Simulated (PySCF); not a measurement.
**C9H12N2 (SMILES Cc1ccnnc1C1CCC1): density, localisation and related maps**

Input

```
{"job": {"kind": "nmr", "xc": "PBE0", "basis": "pcSseg-1"}, "charge": 0, "multiplicity": 1}
C     -1.613712    -1.726444     0.073973
C     -1.580650    -0.235245     0.010500
C     -2.718818     0.529142     0.187240
C     -2.589211     1.914724     0.124773
N     -1.434858     2.508524    -0.095273
N     -0.361425     1.798893    -0.270072
C     -0.386808     0.478510    -0.228909
C      0.916494    -0.231224    -0.409269
C      1.577342    -0.742362     0.894097
C      2.894436    -0.079080     0.470300
C      2.158447     0.637760    -0.670704
H     -0.933619    -2.087164     0.843555
H     -1.295970    -2.154372    -0.876649
H     -2.618622    -2.077884     0.297046
H     -3.678888     0.068580     0.373056
H     -3.435915     2.572412     0.260629
H      0.800500    -1.030657    -1.144525
H      1.142012    -0.290292     1.783489
H      1.607904    -1.823101     1.021328
H      3.633915    -0.796061     0.118832
H      3.355176     0.566885     1.213803
H      2.599294     0.539882    -1.659924
H      1.958222     1.685556    -0.465756
```

Launched as:

```sh
OMP_NUM_THREADS=1 python probes_run.py task.json out
```

Geometry: GFN2-xTB.

All numbers below come from PBE0/pcSseg-1, SCF density, gas phase, non-relativistic (PySCF 2.14.0).

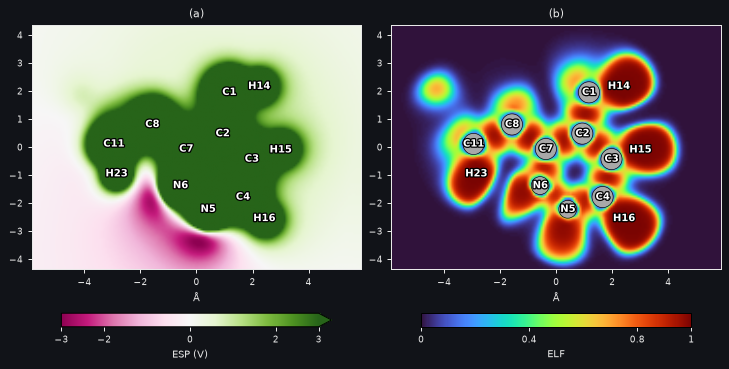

Figure 1. (a) electrostatic potential; (b) ELF on the plane of atoms C2, C3 and C4. Grey discs cover the atomic cores in the ELF map.

**Describe what can be read from this map.**

The plane passes through C, N and H nuclei. N–N (1.30 Å): the ELF peaks at about 0.90 between the atoms, as expected for localised, covalent bonding. C–N (1.32 Å): the ELF peaks at about 0.90 between the atoms; localised, covalent bonding. C–C (1.38 Å): the ELF peaks at about 0.95 between the atoms (a covalent bond). C–H (1.08 Å): the ELF climbs to about 1 towards the hydrogen, as it does in any bond to H; an ordinary covalent bond to hydrogen. C–C (1.49 Å): the ELF peaks at about 0.95 between the atoms, as expected for a shared electron pair. The ELF also peaks beside N5 and N6, away from the bonds: lone-pair regions. In this plane, outside the dense part of the molecule, the potential is most negative (−3.0 V) near N5.

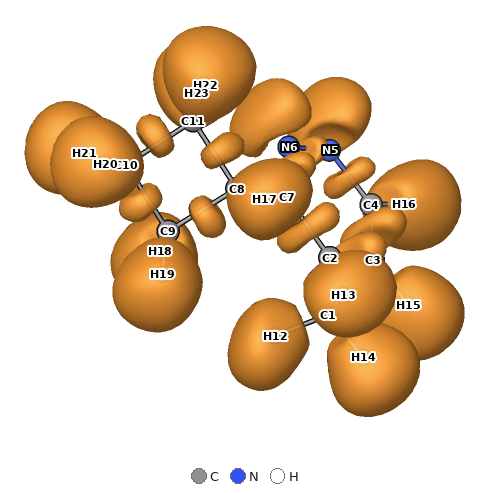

Figure 2. Isosurface of the electron localisation function at 0.8 (orange), seen at an oblique angle. Core shells and regions of very low density are left out.

**What do the ELF domains correspond to?**

At this value the surface marks out nine regions between bonded C–C atoms (shared pairs), two regions between bonded C–N atoms (shared pairs), one region between bonded N–N atoms (shared pairs), twelve regions around hydrogen nuclei and two lobes on N, pointing away from the bonds (lone pairs).

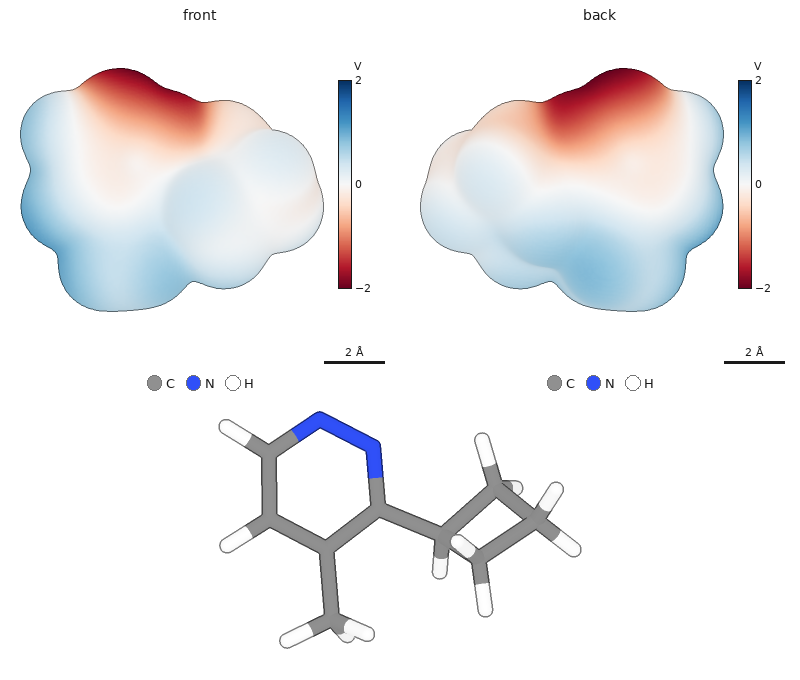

Figure 3. The molecular electrostatic potential painted on the density surface at 0.001 e/bohr³, seen from the front and from behind; the colour scale runs from red (negative) to blue (positive). The bare structure is drawn below in the same view.

**Describe the electrostatic potential map.**

The most negative region (about −1.9 V) lies over N5, the most positive (about +1.0 V) over H14 and H15. N5 is a likely acceptor of a hydrogen bond.

**What dipole moment does the calculation give?**

Its dipole moment is 4.32 D.

The PBE0/pcSseg-1 NMR shielding run behind this (23 atoms in its input) took 67 s of wall time on one thread of Arm Neoverse V2, with a peak memory of 1.1 GiB. The host was shared, so the time is rough.
